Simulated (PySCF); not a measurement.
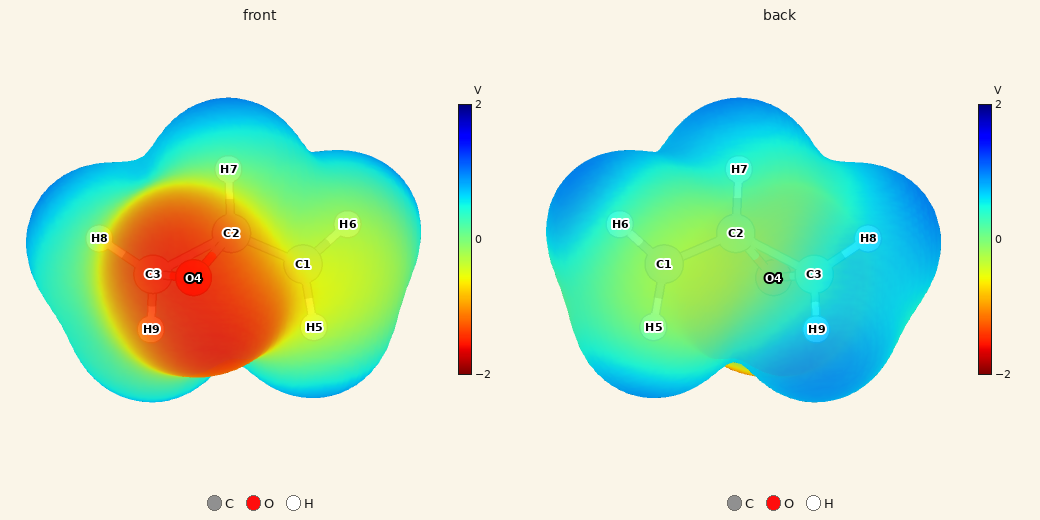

C3H5O (SMILES [CH2][C@H]1CO1) (doublet). The molecular electrostatic potential painted on the density surface at 0.002 e/bohr³, seen from the front and from behind; red is negative and blue positive.

Geometry: GFN2-xTB.

Method: UKS B3LYP, pcH-1 on C H O, non-relativistic, mean-field spin-orbit, GIAO in PySCF.

```xyz
9

C     1.3644   -0.0704   -0.0063
C     0.0506    0.4311   -0.2801
C    -1.1741   -0.3077    0.1561
O    -0.7619    0.8493    0.8000
H     1.5782   -0.5315    0.9380
H     2.1510    0.0601   -0.7206
H    -0.0624    1.0330   -1.1792
H    -2.0716   -0.2281   -0.4481
H    -1.0607   -1.2297    0.7151
```

Describe the electrostatic potential map.

The most negative region (about −1.5 V) lies over O4, the most positive (about +1.0 V) over H6, H7, H8 and H9. O4 is a likely acceptor of a hydrogen bond.

The PySCF run behind this (9 atoms in its input) needed 9.9 s on one thread of Arm Neoverse V2, with a peak memory of 0.53 GiB. The host was shared, so the time is rough.
